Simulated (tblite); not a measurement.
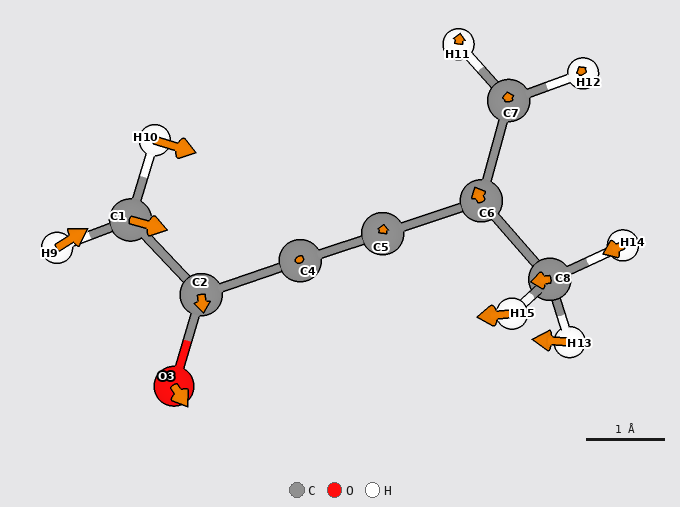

This is a relaxation of C7H7O (multiplicity 2). The starting structure is drawn; orange arrows show the displacements, magnified 5 times. The two geometries are superimposed by the best rigid fit.

Style: ball-and-stick. Shown at a tilt.

The calculation used tblite, GFN2-xTB geometry optimisation, gas phase. 

Describe the change and its energy.

Answer. Over 39 geometry steps the energy falls by 3.49 kcal/mol. The atom that moves furthest after the best rigid fit is H10 (0.13 Å). Largest moves by element: H 0.13 Å, C 0.11 Å, O 0.07 Å. Some distances before and after: C1–C2 1.474 → 1.419 Å, C5–C6 1.435 → 1.412 Å, C4–C5 1.191 → 1.209 Å, C8–H13 1.106 → 1.089 Å. Bond angles that change, for instance: C1–C2–C4 120.2° → 114.2°, C1–C2–O3 118.9° → 124.0°, H9–C1–H10 122.7° → 119.3°. Cost: 0.21 s on 1 thread of Arm Neoverse V1, with other jobs on the host.
